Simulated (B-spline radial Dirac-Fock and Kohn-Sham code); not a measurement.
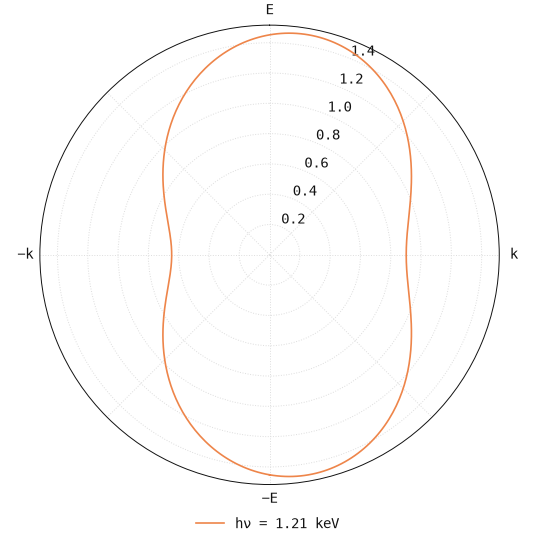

Angular distribution of photoelectrons from N3 (4p3/2) in the plane of the polarisation E (up) and the photon direction k (right), relative to an isotropic one. The figure is for neutral thorium. Level of theory: a Dirac–Hartree–Slater potential; 1 + βP₂(cos θ) + (δ + γ cos²θ) sin θ cos φ with E1 and E1–E2 terms; calculated with a radial B-spline solver. Open shells are averaged over j.

Question: Is the pattern at 1.21 keV symmetric between forward and backward?

Answer: No: 45° forward of E it is 1.3 times the value 45° backward, from the non-dipole terms.

Question: What are β, γ and δ at 1.21 keV?

Answer: β = 0.452, γ = 0.124, δ = 0.128.
